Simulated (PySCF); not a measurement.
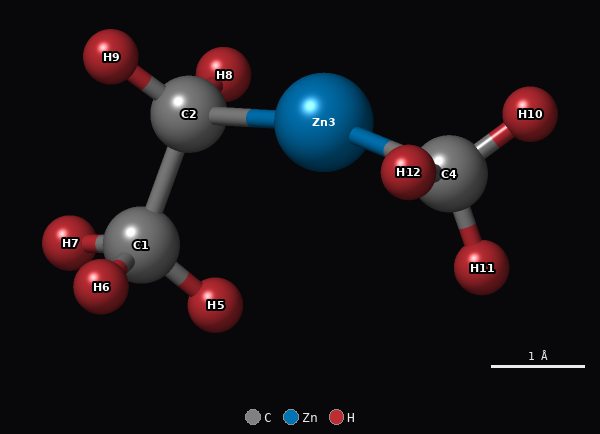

The structure as given in the input (ball-and-stick view, seen at a tilt; atoms are numbered from 1 in the order of the input). Sticks mark near contacts.

**Geometry relaxation of C3H8Zn**

System: C3H8Zn, SMILES C[CH2][Zn][CH3].
Method: PBE0-D3(BJ)/def2-SVP geometry optimisation, gas phase (PySCF 2.14.0).

### The input
```
{"job": {"xc": "PBE0", "basis": "def2-SVP", "d3": "d3bj", "grid": 2, "kind": "geom"}, "charge": 0, "multiplicity": 1}
C     -1.053010     1.436208     0.932133
C      0.356912     0.888826     1.166504
Zn     0.747501    -0.594906    -0.211363
C      0.691957    -1.977862    -1.728391
H     -1.154541     1.859226    -0.067134
H     -1.805537     0.656683     1.049279
H     -1.282373     2.227259     1.650123
H      1.066018     1.714604     1.094387
H      0.419758     0.522573     2.192189
H      1.666247    -2.156039    -2.173130
H      0.030377    -1.639599    -2.521990
H      0.316691    -2.936973    -1.382609
```

The first line tells a small driver script what to run in PySCF; the rest is the geometry in Å.

Command:
```bash
OMP_NUM_THREADS=1 python <driver script> task.json out
```

### Log
```
step   0  E = -1897.77331635  max force = 0.021402
step   1  E = -1897.78012231  max force = 0.005622
step   2  E = -1897.78065798  max force = 0.004815
step   3  E = -1897.78087074  max force = 0.001393
step   4  E = -1897.78099663  max force = 0.001717
step   5  E = -1897.78103189  max force = 0.001631
step   6  E = -1897.78104757  max force = 0.000505
step   7  E = -1897.78104924  max force = 0.000099
optimisation converged
```

### Trajectory as extended XYZ (Å, eV, eV/Å), 8 frames, from step=0 to step=7
```
12
Properties=species:S:1:pos:R:3:forces:R:3 step=0 energy=-51641.04229
C    -1.0530    1.4362    0.9321    0.5821  -0.2153   0.1066
C     0.3569    0.8888    1.1665   -0.2171  -0.7215  -0.9111
Zn    0.7475   -0.5949   -0.2114   -0.4035   0.0652  -0.1457
C     0.6920   -1.9779   -1.7284    0.1684   0.9340   1.1005
H    -1.1545    1.8592   -0.0671   -0.1641   0.1763  -0.3682
H    -1.8055    0.6567    1.0493   -0.3832  -0.2210   0.0000
H    -1.2824    2.2273    1.6501   -0.2039   0.2994   0.2056
H     1.0660    1.7146    1.0944    0.4413   0.1810  -0.1044
H     0.4198    0.5226    2.1922    0.1822  -0.2993   0.3381
H     1.6663   -2.1560   -2.1731    0.5490  -0.0223  -0.1750
H     0.0304   -1.6396   -2.5220   -0.3449   0.2678  -0.3282
H     0.3167   -2.9370   -1.3826   -0.2063  -0.4442   0.2818
12
Properties=species:S:1:pos:R:3:forces:R:3 step=1 energy=-51641.22749
C    -1.0567    1.4487    0.9430    0.1197  -0.0094   0.0566
C     0.3387    0.8293    1.0925   -0.2891  -0.0237  -0.1787
Zn    0.6044   -0.5788   -0.2664    0.1040  -0.0248   0.0243
C     0.7172   -1.9438   -1.6757   -0.1054   0.1703   0.1181
H    -1.1999    1.9053   -0.0493   -0.0550   0.0176  -0.0219
H    -1.8543    0.7005    1.0759   -0.0600   0.0108  -0.0164
H    -1.2375    2.2426    1.6879   -0.0469   0.0301   0.0062
H     1.0928    1.6293    0.9980    0.1220  -0.1011  -0.0053
H     0.4372    0.4249    2.1145    0.1405  -0.0690  -0.0283
H     1.7318   -2.0843   -2.0782    0.0595   0.0281   0.0410
H     0.0694   -1.6505   -2.5182   -0.0045   0.0045  -0.0433
H     0.3568   -2.9232   -1.3240    0.0152  -0.0334   0.0476
12
Properties=species:S:1:pos:R:3:forces:R:3 step=2 energy=-51641.24207
C    -1.0632    1.4555    0.9468    0.1221   0.0097   0.0809
C     0.3275    0.8159    1.0721   -0.2476   0.0597  -0.0699
Zn    0.5932   -0.5793   -0.2746    0.0366  -0.0023   0.0128
C     0.7189   -1.9349   -1.6660   -0.0517   0.0060  -0.0233
H    -1.2202    1.9230   -0.0395    0.0012  -0.0062  -0.0036
H    -1.8738    0.7204    1.0827    0.0017  -0.0039  -0.0068
H    -1.2291    2.2473    1.6988   -0.0078   0.0031  -0.0002
H     1.1048    1.5932    0.9718    0.0414  -0.0225  -0.0001
H     0.4519    0.3932    2.0842    0.0425  -0.0188   0.0007
H     1.7433   -2.0638   -2.0499    0.0160   0.0024   0.0160
H     0.0787   -1.6539   -2.5197    0.0227  -0.0201  -0.0097
H     0.3678   -2.9163   -1.3068    0.0229  -0.0070   0.0033
12
Properties=species:S:1:pos:R:3:forces:R:3 step=3 energy=-51641.24786
C    -1.0706    1.4746    0.9635    0.0301   0.0263   0.0460
C     0.3063    0.8106    1.0547   -0.0716   0.0198  -0.0165
Zn    0.5726   -0.5820   -0.2912   -0.0238   0.0082  -0.0072
C     0.7275   -1.9431   -1.6708   -0.0025  -0.0344  -0.0345
H    -1.2384    1.9544   -0.0153    0.0099  -0.0080   0.0045
H    -1.8920    0.7522    1.1047    0.0132  -0.0019  -0.0025
H    -1.2123    2.2618    1.7258    0.0111  -0.0095  -0.0029
H     1.1024    1.5686    0.9487    0.0029   0.0126   0.0003
H     0.4517    0.3720    2.0579   -0.0040   0.0015   0.0123
H     1.7626   -2.0581   -2.0316   -0.0009  -0.0038   0.0034
H     0.1004   -1.6835   -2.5408    0.0199  -0.0136   0.0034
H     0.3897   -2.9274   -1.3058    0.0158   0.0028  -0.0063
12
Properties=species:S:1:pos:R:3:forces:R:3 step=4 energy=-51641.25128
C    -1.0798    1.5005    0.9869   -0.0453   0.0300   0.0067
C     0.2792    0.8062    1.0350    0.0883  -0.0436   0.0016
Zn    0.5414   -0.5860   -0.3160   -0.0611   0.0149  -0.0181
C     0.7415   -1.9590   -1.6813    0.0309  -0.0253  -0.0013
H    -1.2599    1.9971    0.0188    0.0095  -0.0033   0.0045
H    -1.9137    0.7944    1.1364    0.0107  -0.0015   0.0017
H    -1.1858    2.2795    1.7631    0.0137  -0.0094  -0.0014
H     1.0927    1.5460    0.9225   -0.0212   0.0241   0.0005
H     0.4436    0.3514    2.0288   -0.0280   0.0124   0.0109
H     1.7884   -2.0562   -2.0134   -0.0066  -0.0019  -0.0037
H     0.1325   -1.7275   -2.5709    0.0058  -0.0002   0.0033
H     0.4200   -2.9462   -1.3098    0.0033   0.0038  -0.0046
12
Properties=species:S:1:pos:R:3:forces:R:3 step=5 energy=-51641.25224
C    -1.0832    1.5106    0.9963   -0.0413   0.0161  -0.0060
C     0.2694    0.8038    1.0269    0.0839  -0.0362   0.0058
Zn    0.5246   -0.5874   -0.3281   -0.0460   0.0102  -0.0138
C     0.7482   -1.9663   -1.6859    0.0235  -0.0094   0.0107
H    -1.2675    2.0147    0.0332    0.0038   0.0002   0.0019
H    -1.9216    0.8111    1.1500    0.0035  -0.0005   0.0018
H    -1.1724    2.2851    1.7788    0.0060  -0.0040  -0.0002
H     1.0861    1.5400    0.9123   -0.0138   0.0111   0.0013
H     0.4369    0.3448    2.0185   -0.0155   0.0079   0.0035
H     1.7994   -2.0553   -2.0063   -0.0033   0.0012  -0.0023
H     0.1470   -1.7464   -2.5836    0.0001   0.0020  -0.0007
H     0.4330   -2.9545   -1.3121   -0.0006   0.0013  -0.0019
12
Properties=species:S:1:pos:R:3:forces:R:3 step=6 energy=-51641.25267
C    -1.0854    1.5162    1.0018   -0.0091  -0.0026  -0.0077
C     0.2647    0.8015    1.0219    0.0259  -0.0048   0.0070
Zn    0.5107   -0.5878   -0.3368   -0.0153   0.0020  -0.0052
C     0.7525   -1.9703   -1.6885    0.0038   0.0019   0.0083
H    -1.2719    2.0254    0.0419   -0.0002   0.0013  -0.0002
H    -1.9263    0.8206    1.1582   -0.0009  -0.0001   0.0006
H    -1.1636    2.2874    1.7883   -0.0015   0.0009   0.0005
H     1.0819    1.5370    0.9063   -0.0016  -0.0017   0.0007
H     0.4323    0.3407    2.0127   -0.0003   0.0006  -0.0018
H     1.8066   -2.0529   -2.0009    0.0007   0.0029   0.0006
H     0.1568   -1.7583   -2.5916   -0.0008   0.0005  -0.0026
H     0.4416   -2.9593   -1.3135   -0.0007  -0.0008  -0.0001
12
Properties=species:S:1:pos:R:3:forces:R:3 step=7 energy=-51641.25271
C    -1.0855    1.5160    1.0020    0.0017  -0.0046  -0.0038
C     0.2650    0.8010    1.0218    0.0045   0.0038   0.0051
Zn    0.5076   -0.5873   -0.3379   -0.0039  -0.0004  -0.0015
C     0.7527   -1.9700   -1.6885   -0.0033   0.0015   0.0020
H    -1.2719    2.0256    0.0423   -0.0006   0.0008  -0.0003
H    -1.9264    0.8204    1.1584   -0.0011  -0.0001   0.0000
H    -1.1635    2.2870    1.7888   -0.0020   0.0012   0.0005
H     1.0820    1.5366    0.9061    0.0006  -0.0021   0.0000
H     0.4324    0.3401    2.0125    0.0012  -0.0009  -0.0013
H     1.8073   -2.0509   -1.9993    0.0013   0.0020   0.0010
H     0.1578   -1.7591   -2.5925    0.0007  -0.0006  -0.0015
H     0.4425   -2.9593   -1.3136    0.0007  -0.0007  -0.0002
```

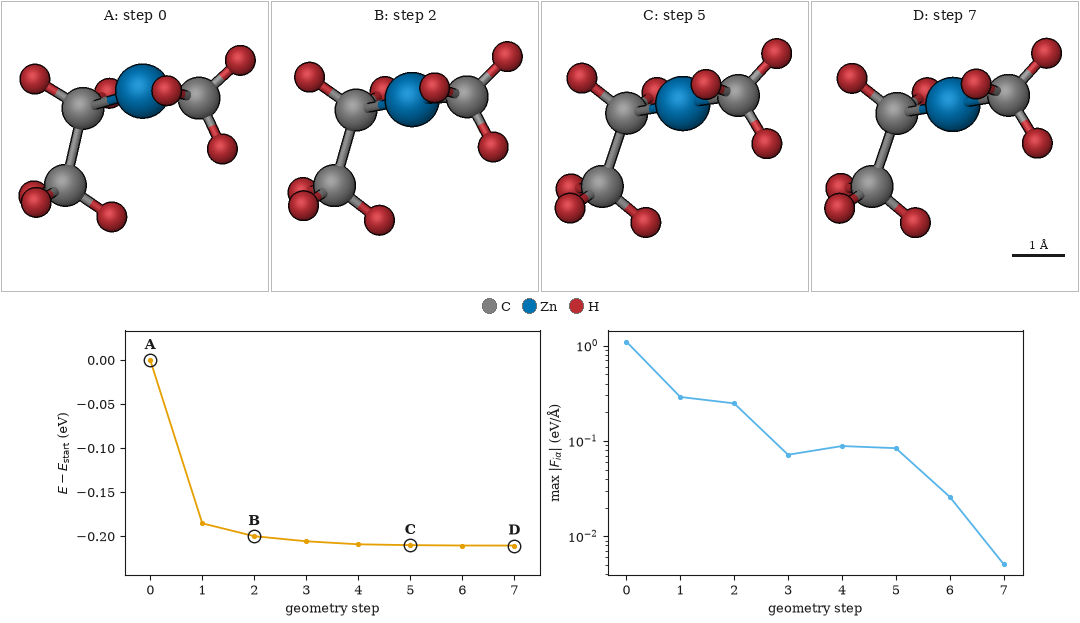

Frames of the relaxation (ball-and-stick view, seen at a tilt) above the curves, on which the letters mark them (steps are counted from 0).

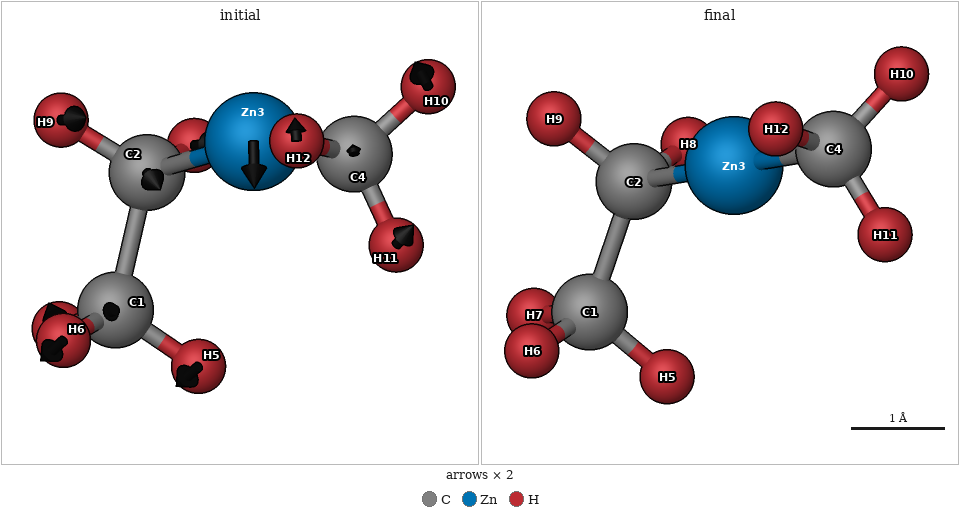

Before (left) and after (right) the relaxation, at one scale (ball-and-stick view, seen at a tilt). The black arrows give the displacements, magnified 2 times. Over 7 geometry steps the energy falls by 0.210 eV. The largest force component goes from 1.1 to 0.0051 eV/Å. The atom that moves furthest after the best rigid fit is Zn3 (0.27 Å). By element the largest moves are Zn 0.27 Å, H 0.26 Å, C 0.19 Å. Among the contacts that change: Zn3–C4 2.054 → 1.948 Å, C2–Zn3 2.062 → 1.958 Å, C2–H8 1.091 → 1.105 Å, C1–H5 1.090 → 1.103 Å. Among the angles that change: C2–Zn3–C4 166.7° → 179.9°, C1–C2–Zn3 109.2° → 115.6°, Zn3–C2–H8 112.2° → 107.9°. (Atoms are counted from 1 in the order of the input.)

### Summary

```csv
quantity,value
outcome,converged
total energy,−1897.781049 hartree
dipole moment,0.11 D
point group,C1
hardware,"1 CPU thread, shared host"
wall time,90 s
peak memory,0.58 GiB
```

Hardware used: one thread of Arm Neoverse N1. The machine was shared with other jobs.
